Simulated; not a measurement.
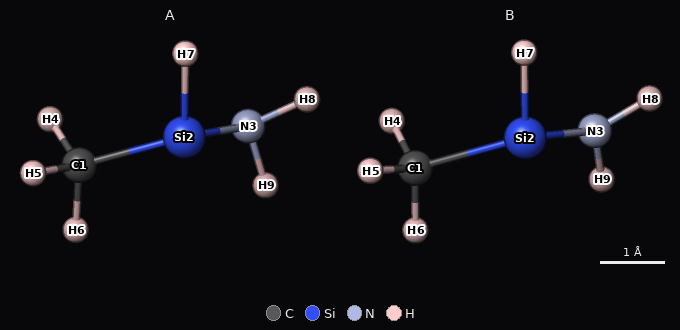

Two geometries of CH6NSi (multiplicity 2), drawn at one scale. One is the start of a relaxation, the other its converged end. Style: ball-and-stick. Shown from a free direction.

All numbers below come from an electronic-structure code, UHF/def2-SVP. Settings: collinear spin; force threshold 0.015 eV/Å; at most 40 steps.

Which of the two is the end point?

Answer. Structure B is the relaxed one. The run was meant to prepare an end point of a later path (torsion) calculation, from a guessed geometry; whether the relaxed structure still is that end point isn't judged here. The atom that moves furthest after the best rigid fit is N3 (0.18 Å). By element the largest moves are N 0.18 Å, H 0.16 Å, Si 0.11 Å, C 0.08 Å. Near-neighbour distances that change, for instance: C1–Si2 1.779 → 1.890 Å, N3–H8 1.071 → 1.002 Å, C1–H6 1.146 → 1.093 Å, N3–H9 1.050 → 1.002 Å. Among the angles between lasting bonds that change: Si2–N3–H8 107.1° → 119.9°, Si2–N3–H9 111.9° → 120.8°, H8–N3–H9 104.0° → 110.5°. The energy falls by 0.536 eV in 5 accepted moves (7 points after the start). Largest force component: 4.1 eV/Å at the start, 0.012 eV/Å at the end. The line search rejected the trial steps at points 3, 5 of the run, counted from 0.

Limits of the set-up: Hartree-Fock leaves out electron correlation.

Time and hardware: the run behind this (9 atoms in its input) took 38 s (wall time) on one thread of Intel Xeon at 2.5 GHz (Skylake/Cascade Lake), with a peak memory of 0.16 GiB. Command: `dft run input.yaml --threads 1 --pin off --max-ram 2048MiB --backend cpu --events-out ev --progress --plain --runs-dir out`. The host was shared, so the time is rough. The program was a development build.
